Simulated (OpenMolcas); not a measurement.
Multiconfigurational calculation for Fr

System: Fr.
Method: state-averaged XMS-CASPT2, IPEA shift 0.25, imaginary shift 0.1 hartree, closed shells 6s 6p correlated, active space 1 electron in the shells 7s 7p, basis ANO-RCC-VTZP, DKH2 scalar Hamiltonian, spin-orbit coupling by RASSI with atomic mean-field integrals (OpenMolcas).

### Results in brief

- outcome: converged
- lowest level: 7s ²S₁/₂
- first excited level: 7p ²P°₁/₂, 11,911 cm⁻¹ (measured: 12,237)
- energy of the lowest spin-free term: −24233.30584 hartree
- energy of the lowest spin-orbit level: −24233.30584 hartree
- CASPT2 correlation energy: −0.1499 hartree
- largest spread among components of a term: 19.0 cm⁻¹
- lowest reference weight: 0.944
- hardware: 1 CPU thread, shared host
- wall time: 0.78 s

### Input
```
&GATEWAY
Coord
1

Fr 0.0 0.0 0.0
Basis=ANO-RCC-VTZP
Group=XYZ
NoMove
AngMom=0.0 0.0 0.0
AMFI
&SEWARD
&RASSCF
FileOrb=start.orb
Symmetry=1
Spin=2
nActEl=1 0 0
Inactive=21 22
Ras2=1 3
CIRoot=1 1 1
SDav=1
CIMx=300
Iter=120 100
PrWF=0.3
OrbListing=Nothing
MaxOrb=0
Atom
>>> COPY $Project.JobIph JOB001
&RASSCF
FileOrb=start.orb
Symmetry=2
Spin=2
nActEl=1 0 0
Inactive=21 22
Ras2=1 3
CIRoot=3 3 1
SDav=3
CIMx=300
Iter=120 100
PrWF=0.3
OrbListing=Nothing
MaxOrb=0
Atom
>>> COPY $Project.JobIph JOB002
&RASSI
NrOfJobIphs=2 1 3
1
1 2 3
IphNames
JOB001
JOB002
EJob
SpinOrbit
DIPRint=1.0
SOCoupling=1000.0
Subsets=2
MEES
Property=10
'ANGMOM' 1 'ANGMOM' 2 'ANGMOM' 3 'MLTPL  1' 1 'MLTPL  1' 2 'MLTPL  1' 3
'AMFI' 1 'AMFI' 2 'AMFI' 3 'MLTPL  2' 6
SOProperty=3
'ANGMOM' 1 'ANGMOM' 2 'ANGMOM' 3
>>> COPY JOB001 $Project.JobIph
&CASPT2
Multistate=1 1
Frozen=20 19
IPEA=0.25
Imaginary=0.1
MaxIter=60
WThr=0.0 0.3 0.05
PrWF=0.5
NoMix
>>> COPY JOB002 $Project.JobIph
&CASPT2
XMultistate=3 1 2 3
Frozen=20 19
IPEA=0.25
Imaginary=0.1
MaxIter=60
WThr=0.0 0.3 0.05
PrWF=0.5
NoMix
```

The file start.orb holds starting orbitals from an earlier step. A driver script formed the levels outside the program, from RASSI's spin-orbit matrix and the CASPT2 energies (for multi-state variants, the effective Hamiltonian), averaged over the components of each term or state. The log and the time are those of the CASPT2 step.

### Log (extracts)
```
--- CASPT2 ---
Orbital specifications:
      -----------------------

      Symmetry species                           1   2
                                                ag  au
      Frozen orbitals                           20  19
      Inactive orbitals                          1   3
      Active orbitals                            1   3
      Secondary orbitals                        30  20
      Deleted orbitals                           0   0
      Number of basis functions                 52  45
Type of calculation                        SS-CASPT2
      Fock operator                              state-specific
      IPEA shift                                 0.25
      Real shift                                 0.00
      Imaginary shift                            0.10
      The input orbitals will be transformed to quasi-canonical
Reference energy:      -24233.1559491501
      E2 (Non-variational):      -0.1496295452
      Shift correction:          -0.0002618944
      E2 (Variational):          -0.1498914396
      Total energy:          -24233.3058405896
      Residual norm:              0.0000000207
      Reference weight:           0.94449
      Contributions to the CASPT2 correlation energy
      Active & Virtual Only:          0.0000000000
      One Inactive Excited:          -0.0122904564
      Two Inactive Excited:          -0.1373390888
::    CASPT2 Root  1     Total energy: -24233.30584059
--- CASPT2 ---
Orbital specifications:
      -----------------------

      Symmetry species                           1   2
                                                ag  au
      Frozen orbitals                           20  19
      Inactive orbitals                          1   3
      Active orbitals                            1   3
      Secondary orbitals                        30  20
      Deleted orbitals                           0   0
      Number of basis functions                 52  45
Type of calculation                        XMS-CASPT2
      Fock operator                              state-average
      IPEA shift                                 0.25
      Real shift                                 0.00
      Imaginary shift                            0.10
      The input orbitals will be transformed to quasi-canonical
      The input states will be rotated to diagonalize the Fock operator
Reference energy:      -24233.1069912669
      E2 (Non-variational):      -0.1416933771
      Shift correction:          -0.0002318343
      E2 (Variational):          -0.1419252115
      Total energy:          -24233.2489164784
      Residual norm:              0.0000001204
      Reference weight:           0.94876
      Contributions to the CASPT2 correlation energy
      Active & Virtual Only:         -0.0000000000
      One Inactive Excited:          -0.0042069873
      Two Inactive Excited:          -0.1374863899
Reference energy:      -24233.1069912662
      E2 (Non-variational):      -0.1417417339
      Shift correction:          -0.0002329708
      E2 (Variational):          -0.1419747047
      Total energy:          -24233.2489659709
      Residual norm:              0.0000001244
      Reference weight:           0.94869
      Contributions to the CASPT2 correlation energy
      Active & Virtual Only:         -0.0000000000
      One Inactive Excited:          -0.0042570521
      Two Inactive Excited:          -0.1374846818
::    XMS-CASPT2 Root  1     Total energy: -24233.24896597
::    XMS-CASPT2 Root  2     Total energy: -24233.24891648
::    XMS-CASPT2 Root  3     Total energy: -24233.24887922
```

### Spin-orbit levels, grouped by J and assigned

```
Configuration   Level  E (eV)  LS purity (%)  Landé g
           7s   ²S₁/₂       0            100    2.002
           7p  ²P°₁/₂   1.477            100    0.666
           7p  ²P°₃/₂   1.585            100    1.334
```

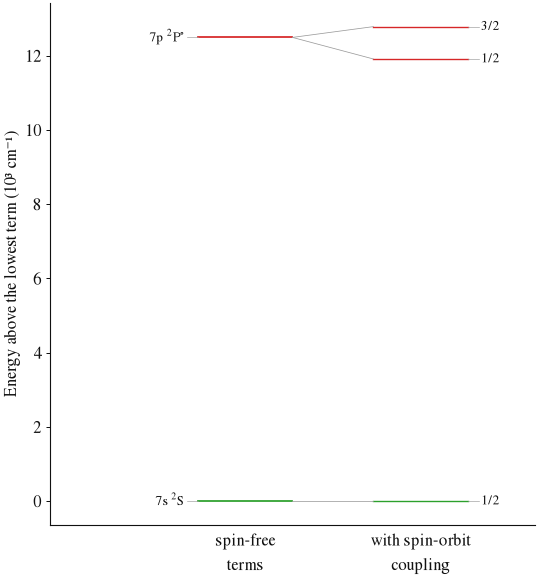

**Figure 1.** Terms of neutral francium without and with spin-orbit coupling; numbers at the right are J. 7s ²S (at 0) gives the one level J = 1/2; 7p ²P° (at 12,500 cm⁻¹) splits over 872 cm⁻¹ into J = 1/2, 3/2 from the bottom up (normal). The ground level lies 0 below the lowest term.
